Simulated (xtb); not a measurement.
**C2H3CuOSe (Cu(CO)(SeMe)) at GFN0-xTB**

What is the energy change on altering one bond length of C2H3CuOSe (Cu(CO)(SeMe)) at GFN0-xTB? 

The calculation is run with xtb 6.7.1.

16 further runs of the same task are left out: 16 set aside as unsound or not needed.

### 1 The molecule

The species is C2H3CuOSe (8 atoms), meant as a singlet with charge 0. SMILES: `C[Se][Cu]<-[C-]#[O+]`. Geometry: a GFN2-xTB relaxation, a rough one for these elements and not checked as a minimum. This is one conformer, not always the lowest.

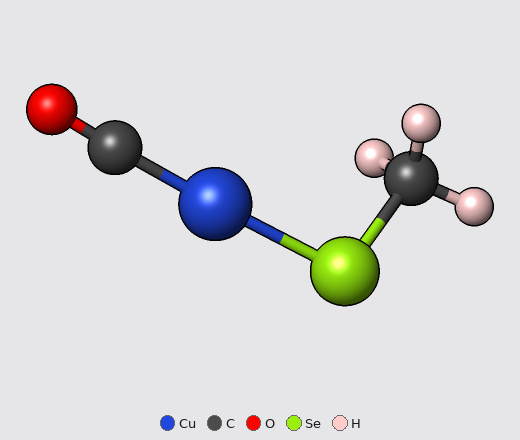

The structure, seen from a chosen angle (copper blue, carbon dark grey, oxygen red, selenium green, hydrogen pink).

### 2 Energy and gradient at GFN0-xTB

Contents of coord:

```
$coord
      0.891289326680     -1.996986979460      1.913933516282  cu
      0.773805053512     -2.098767628532      5.266005305188  c
      0.707872509024     -2.094307874878      7.418422258398  o
      1.005693346265     -1.729401760213     -2.336325099659  se
     -0.632321258561      1.552485600425     -2.971632125497  c
     -2.513619204671      1.532000969234     -2.149015446186  h
     -0.744552093103      1.796902777384     -5.005544353431  h
      0.511832320855      3.038093793300     -2.135862952358  h
$end
```

The run is started by

```
$ xtb coord --gfn0 --grad -P 1 | tee coord.out
```

The program printed:

```text
* xtb version 6.7.1
[...]
[WARNING] Please study the warnings concerning your input carefully
-1- prog_main_parseArguments: The use of '--gfn0' is discouraged, please use '--gfn 0' next time
########################################################################
[...]
          :  # basis functions                  38          :
[...]
          :  # electrons                        34          :
[...]
 Zeroth order Hamiltonian       ...        0 min,  0.000 sec ( 12.197%)
[...]
         ::                     SUMMARY                     ::
         :::::::::::::::::::::::::::::::::::::::::::::::::::::
         :: total energy             -17.012026461984 Eh    ::
         :: gradient norm              0.112043841248 Eh/a0 ::
         :: HOMO-LUMO gap              3.485682116175 eV    ::
         ::.................................................::
         :: H0 energy                -17.073344698868 Eh    ::
         :: repulsion energy           0.143848091482 Eh    ::
         :: electrostat energy        -0.068328546289 Eh    ::
         :: -> Gsolv                   0.000000000000 Eh    ::
         ::    -> Gsasa                0.000000000000 Eh    ::
         ::    -> Gshift               0.000000000000 Eh    ::
         :: dispersion energy         -0.001880301520 Eh    ::
         :: short-range corr.         -0.012321006788 Eh    ::
         :: add. restraining           0.000000000000 Eh    ::
         :: total charge              -0.000000000000 e     ::
         :::::::::::::::::::::::::::::::::::::::::::::::::::::
[...]
        17        2.0000           -0.3929170             -10.6918 (HOMO)
        18                         -0.2648206              -7.2061 (LUMO)
[...]
     #   Z          covCN         q      C6AA      α(0)
     1  29 cu       1.757     0.319   164.927    28.654
     2   6 c        1.740     0.102    29.271     8.742
     3   8 o        0.856    -0.369    21.004     6.150
     4  34 se       1.838    -0.220   234.990    26.784
     5   6 c        3.740    -0.265    29.036     7.780
     6   1 h        0.925     0.139     1.466     1.893
     7   1 h        0.925     0.154     1.364     1.826
     8   1 h        0.925     0.141     1.456     1.887
[...]
     #   Z sym  total        # sym  WBO       # sym  WBO       # sym  WBO
 ---------------------------------------------------------------------------
     1  29 cu   1.827 --     2 c    0.918     4 se   0.718     3 o    0.155
     2   6 c    3.586 --     3 o    2.645     1 cu   0.918
     3   8 o    2.811 --     2 c    2.645     1 cu   0.155
     4  34 se   1.778 --     5 c    0.999     1 cu   0.718
     5   6 c    3.968 --     4 se   0.999     6 h    0.980     8 h    0.980
                             7 h    0.979
     6   1 h    0.984 --     5 c    0.980
     7   1 h    0.987 --     5 c    0.979
     8   1 h    0.985 --     5 c    0.980
 ---------------------------------------------------------------------------
[...]
          | TOTAL ENERGY              -17.012026461984 Eh   |
          | GRADIENT NORM               0.112043841248 Eh/α |
          | HOMO-LUMO GAP               3.485682116175 eV   |
           -------------------------------------------------
[...]
```

Standard error:

```text
normal termination of xtb
```

Run time: 0.035 s. Hardware: 1 thread of Intel Xeon Platinum 8488C (Sapphire Rapids), shared host.

### 3 The distorted shape

Contents of coord:

```
$coord angs
     0.7703230    -1.0535080     0.8822120  Cu
     0.7081530    -1.1073680     2.6560520  C
     0.6732630    -1.1050080     3.7950620  O
     0.8308630    -0.9119080    -1.3669280  Se
    -0.0359370     0.8247920    -1.7031180  C
    -1.3301500     0.8107000    -1.1372100  H
    -0.0953270     0.9541320    -2.7794180  H
     0.5695230     1.6109420    -1.2608480  H
$end
```

The run is started by

```
$ xtb coord --gfn 0 -c 0 --grad > out.txt
```

The program printed, cut to the lines that bear on the results:

```text
* xtb version 6.7.1
[...]
          :  # basis functions                  38          :
[...]
          :  # electrons                        34          :
[...]
 Zeroth order Hamiltonian       ...        0 min,  0.000 sec ( 13.150%)
[...]
         ::                     SUMMARY                     ::
         :::::::::::::::::::::::::::::::::::::::::::::::::::::
         :: total energy             -16.977824260697 Eh    ::
         :: gradient norm              0.145210992065 Eh/a0 ::
         :: HOMO-LUMO gap              3.457250449270 eV    ::
         ::.................................................::
         :: H0 energy                -17.020701898811 Eh    ::
         :: repulsion energy           0.125787774800 Eh    ::
         :: electrostat energy        -0.068591786977 Eh    ::
         :: -> Gsolv                   0.000000000000 Eh    ::
         ::    -> Gsasa                0.000000000000 Eh    ::
         ::    -> Gshift               0.000000000000 Eh    ::
         :: dispersion energy         -0.001997342920 Eh    ::
         :: short-range corr.         -0.012321006788 Eh    ::
         :: add. restraining           0.000000000000 Eh    ::
         :: total charge              -0.000000000000 e     ::
         :::::::::::::::::::::::::::::::::::::::::::::::::::::
[...]
        17        2.0000           -0.3929055             -10.6915 (HOMO)
        18                         -0.2658538              -7.2343 (LUMO)
[...]
          | TOTAL ENERGY              -16.977824260697 Eh   |
          | GRADIENT NORM               0.145210992065 Eh/α |
          | HOMO-LUMO GAP               3.457250449270 eV   |
           -------------------------------------------------
[...]
```

Standard error:

```text
normal termination of xtb
```

Run time: 0.044 s. Hardware: 1 thread of Intel Xeon Platinum 8488C (Sapphire Rapids), shared host.

### 4 What came out

At GFN0-xTB:

| quantity | value |
| --- | --- |
| first shape: total energy | -17.01203 Eh |
| first shape: dipole moment | 10.91 D |
| first shape: HOMO energy | -10.69 eV |
| first shape: LUMO energy | -7.21 eV |
| first shape: HOMO–LUMO gap | 3.49 eV |
| first shape: dispersion energy | -4.94 kJ/mol |
| first shape: largest force on an atom | 4.456 eV/Å |
| first shape: mean polarisability (D4 model) | 83.7 bohr³ |
| distorted shape: total energy | -16.97782 Eh |
| distorted shape: dipole moment | 10.66 D |
| distorted shape: HOMO energy | -10.69 eV |
| distorted shape: LUMO energy | -7.23 eV |
| distorted shape: HOMO–LUMO gap | 3.46 eV |
| distorted shape: dispersion energy | -5.24 kJ/mol |
| distorted shape: largest force on an atom | 4.464 eV/Å |
| distorted shape: mean polarisability (D4 model) | 86.0 bohr³ |
| energy change with the C5–H6 bond stretched from 1.087 to 1.413 Å | 0.931 eV |

In words: With the C5–H6 bond stretched from 1.087 to 1.413 Å the energy rises by 0.93 eV (89.8 kJ/mol). The first shape isn't relaxed at this level, so the change isn't measured from a minimum. The largest force (first shape) is 4.46 eV/Å: the shape isn't a stationary point for this species at this level.
